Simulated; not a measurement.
**ClGaH₄N₂: density, localisation and related maps**

The calculation's input:

```
crystal:
  periodic: [false, false, false]
  atoms:
    - { symbol: Ga, position_ang: [0.0, 0.0, 0.0] }
    - { symbol: Cl, position_ang: [0.0, 0.0, 2.24] }
    - { symbol: "N", position_ang: [1.6714, 0.0, -0.965] }
    - { symbol: H, position_ang: [2.138, -0.9179, -1.2168] }
    - { symbol: H, position_ang: [2.1227, 0.9179, -1.2432] }
    - { symbol: "N", position_ang: [-1.6714, 0.0, -0.965] }
    - { symbol: H, position_ang: [-2.3403, -0.8164, -0.8664] }
    - { symbol: H, position_ang: [-1.9204, 0.8164, -1.5936] }
basis:
  gaussian: { orbitals: def2-SVP }
hamiltonian:
  xc: revpbe
  dispersion: d4
relax:
  f_tol: 0.02
  max_steps: 40
output:
  orbitals: {}
```

Command:

```sh
dft run input.yaml --threads 2 --pin off --max-ram 3072MiB --backend cpu --events-out ev --progress --plain --runs-dir out
```

The fields are those of the run's last geometry, not of the input's.

Computed with RKS revPBE-D4/def2-SVP.

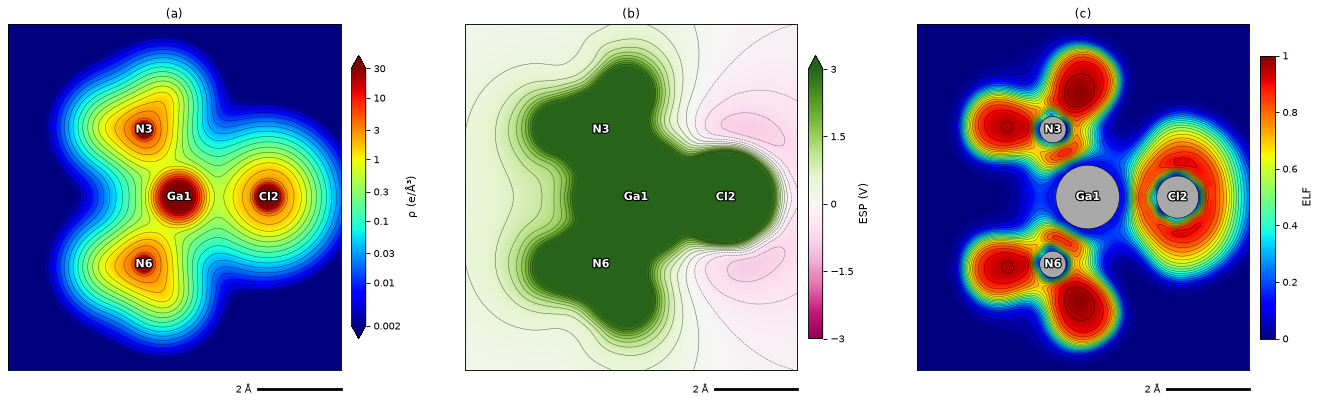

Figure 1. (a) total electron density; (b) electrostatic potential; (c) electron localisation function on the plane of atoms N3, Ga1 and N6. Grey discs cover the atomic cores in the ELF map.

Question: What does the map show?

Answer:
- The plane passes through Ga, Cl and N nuclei.
- Ga–N (1.83 Å): ρ is about 0.88 e/Å³ halfway; the ELF peaks at about 0.85 in the valence shell of N, 0.6 Å from its nucleus, and is about 0.30 at the midpoint.
- Ga–Cl (2.18 Å): the density is about 0.64 e/Å³ at the midpoint; the ELF peaks at about 0.85 in the valence shell of Cl, 0.9 Å from its nucleus, and is about 0.55 at the midpoint.
- The ELF also peaks beside Cl2, away from the bonds: lone-pair regions.
- In this plane, outside the dense part of the molecule, the potential is most negative (−0.9 V) near Cl2.

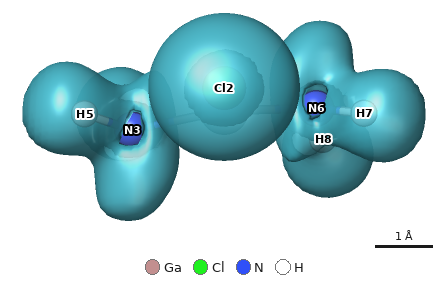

Figure 2. Isosurface of the electron localisation function at 0.75 (cyan), seen from one side. Core shells and regions of very low density are left out.

Question: What do the ELF domains correspond to?

Answer: The surface consists of one region wrapped around Cl (its valence shell) and two joined regions spread over several atoms (H, N), in which their bonds and any lone pairs are merged.

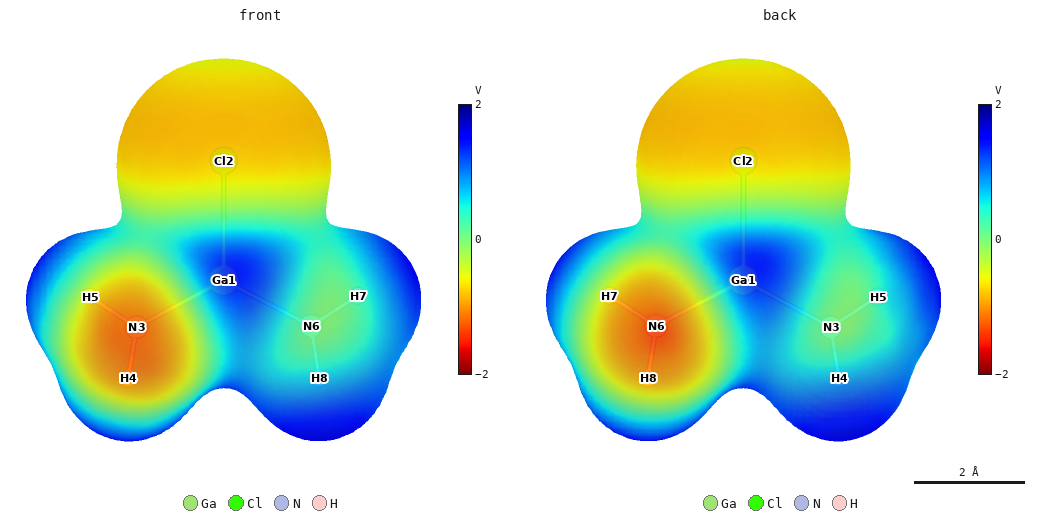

Figure 3. The electrostatic potential painted on the density surface at 0.002 e/bohr³, seen from the front and from behind; red is negative and blue positive.

Question: Describe the electrostatic potential map.

Answer: The most negative region (about −1.3 V, or −30 kcal/mol for a unit charge) lies over N3 and N6, the most positive (about +1.6 V, or +37 kcal/mol for a unit charge) over H4 and H8.

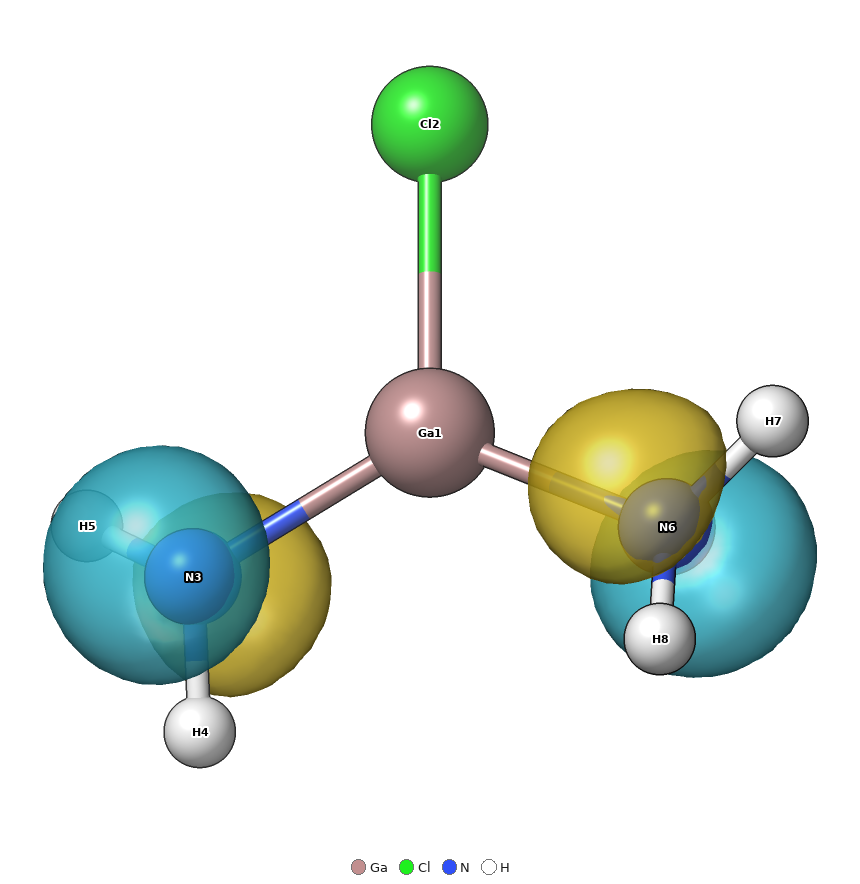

Figure 4. The HOMO at ±0.2 Å⁻³ᐟ² (yellow and cyan are the two phases), seen at a tilt.

Question: What is the character of this orbital?

Answer: Its weight (Hirshfeld) is mainly on N3 (about 40 %), N6 (about 40 %) and Ga1 (about 10 %); largely a combination of lone pairs on N3 and N6. Its energy is −5.65 eV.

Cost: the revPBE-D4/def2-SVP relaxation behind this (8 atoms in its input) took 10 s of wall time on 2 threads of AMD EPYC 9R45 (Zen 5), with a peak memory of 0.16 GiB. The host was shared with other jobs. The program was a development build.
